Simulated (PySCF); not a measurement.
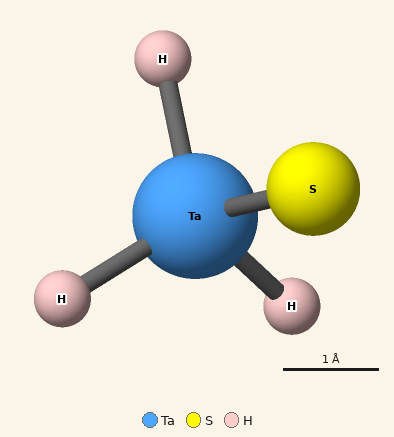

**Figure 1.** The structure as given in the input (ball-and-stick view, seen at a tilt). Sticks mark near contacts. Bond lengths as drawn: H–Ta 1.77 Å and S–Ta 2.12 Å.

Single-point calculation, with input and output: TaSH3

- system: TaSH3
- method: RKS-based PBE0, Ta def2-TZVP with ECP60, S def2-TZVP, H def2-TZVP; non-relativistic Hamiltonian with a scalar-relativistic core potential; density fitting (PySCF 2.14.0)

**Input**
```python
from pyscf import gto, scf, dft
mol = gto.M(atom='''
Ta     0.000000     0.259899     0.165900
S     -0.000000    -1.528691    -0.975803
H     -0.000167     1.533842    -1.068595
H      1.494859     0.140887     1.113604
H     -1.494692     0.140732     1.113848''',
    basis={'Ta': 'def2-TZVP', 'S': 'def2-TZVP', 'H': 'def2-TZVP'},
    ecp={'Ta': 'def2-TZVP'},
    charge=0, spin=0)
mf = dft.RKS(mol, xc='PBE0')
mf.grids.atom_grid = (50, 194)
aux = {'Ta': 'def2-universal-JKFIT', 'S': 'def2-universal-JKFIT', 'H': 'def2-universal-JKFIT'}
mf = mf.density_fit(auxbasis=aux)
mf.conv_tol = 1e-08
mf.diis_space = 10
mf.max_cycle = 60
mf.init_guess = 'minao'
mf.verbose = 4
mf.kernel()
```

The script is an equivalent of the set-up of the self-consistent field. The run itself was carried out by a driver, which started from the orbitals of the step before it where there was one and computed the further properties.

Launch command:
```bash
OMP_NUM_THREADS=2 python axn.py task.json out
```

**The program's output**
```
init E= -437.24594327319
  HOMO = -0.502616110638173  LUMO = -0.353273272410229  gap/eV = 4.06383
cycle= 1 E= -456.543601295516  delta_E= -19.3  |g|= 1.08  |ddm|= 7.47
  HOMO = -0.187544419944492  LUMO = 0.0590764357526741  gap/eV = 6.71090
cycle= 2 E= -455.882870273362  delta_E= 0.661  |g|= 1.64  |ddm|= 2.33
  HOMO = -0.277223182374941  LUMO = -0.102214854056011  gap/eV = 4.76222
cycle= 3 E= -456.828303618269  delta_E= -0.945  |g|= 0.314  |ddm|= 1.69
  HOMO = -0.330076001387778  LUMO = -0.109791324189426  gap/eV = 5.99425
cycle= 4 E= -456.848923973197  delta_E= -0.0206  |g|= 0.189  |ddm|= 0.374
  HOMO = -0.307310466568337  LUMO = -0.103183442927967  gap/eV = 5.55458
cycle= 5 E= -456.859024533165  delta_E= -0.0101  |g|= 0.0249  |ddm|= 0.158
  HOMO = -0.306839511309825  LUMO = -0.100749182429736  gap/eV = 5.60800
cycle= 6 E= -456.85916463031  delta_E= -0.00014  |g|= 0.00635  |ddm|= 0.022
  HOMO = -0.30696534827205  LUMO = -0.101050934992093  gap/eV = 5.60322
cycle= 7 E= -456.859175914994  delta_E= -1.13e-05  |g|= 0.00172  |ddm|= 0.00596
  HOMO = -0.306949857233902  LUMO = -0.101127296898723  gap/eV = 5.60072
cycle= 8 E= -456.859176803525  delta_E= -8.89e-07  |g|= 0.000502  |ddm|= 0.00146
  HOMO = -0.306957168490754  LUMO = -0.101168877471349  gap/eV = 5.59978
cycle= 9 E= -456.859176897871  delta_E= -9.43e-08  |g|= 3.94e-05  |ddm|= 0.000549
  HOMO = -0.306954258619016  LUMO = -0.101161780685411  gap/eV = 5.59990
cycle= 10 E= -456.85917689879  delta_E= -9.19e-10  |g|= 6.46e-06  |ddm|= 5.76e-05
  HOMO = -0.306953466927271  LUMO = -0.101160992805344  gap/eV = 5.59990
```

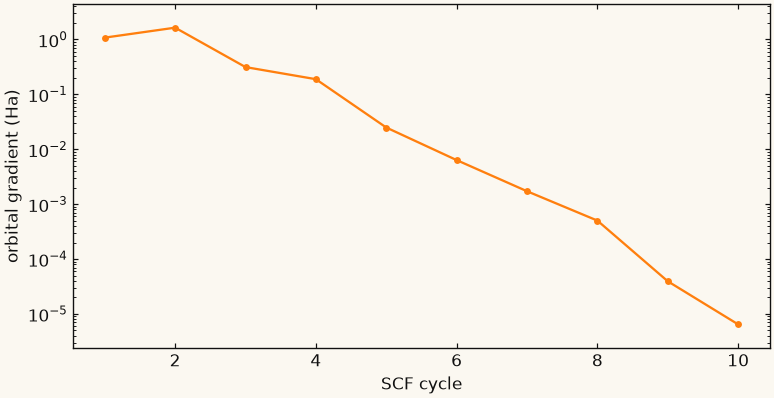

**Figure 2.** Convergence of the self-consistent field: orbital gradient against the SCF cycle. The residual falls almost steadily, with no more than small rises.

```
Extra cycle  E= -456.859176898791  delta_E= -3.41e-13  |g|= 9.41e-06  |ddm|= 1.44e-05
converged SCF energy = -456.859176898791
```

**Summary**

| quantity | value |
| --- | --- |
| outcome | converged |
| SCF energy | −456.859177 hartree |
| hardware | 2 threads of Arm Neoverse N1, 60 GiB of memory available, shared host |
| wall time | 5.6 s (CPU time 9.7 s) |
| peak memory | 0.37 GiB |
